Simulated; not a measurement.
For O²⁺ in [He] 2s2 2p2, the spin moment of the 2p shell is fixed at a series of values. Level of theory: scalar-relativistic Kohn-Sham, BLYP, spin-polarised, spherical densities, point nucleus. Computed with the in-house radial solver. Wanted, and plotted below: the energy and the exchange splitting.

The energy falls with the moment, to −2.35 eV at M = 2 μB, the largest moment run, in line with Hund's first rule (at fractional spins the functional's fractional-spin error adds to the fall). A fit E = −I M²/4 gives an exchange integral I of about 2.4 eV, and the exchange splitting grows nearly in proportion to M, to 4.58 eV (2.3 eV per μB).

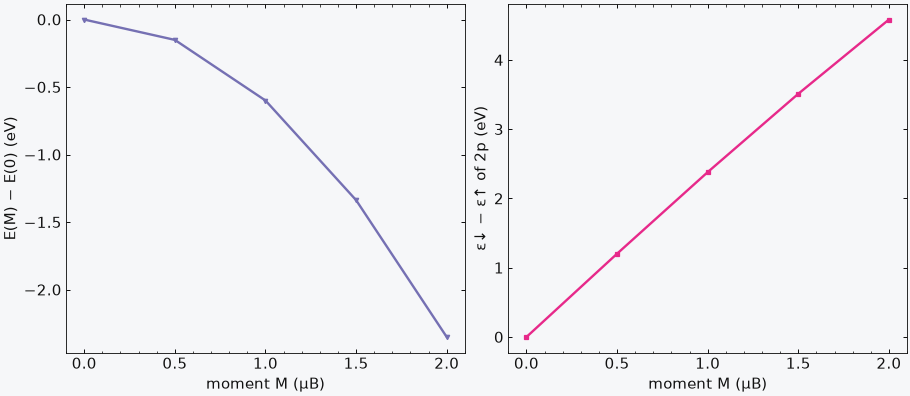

Timing: 5 timed runs behind this took 0.1 to 0.11 s of wall time each (median 0.11 s), on one thread (processor not recorded).
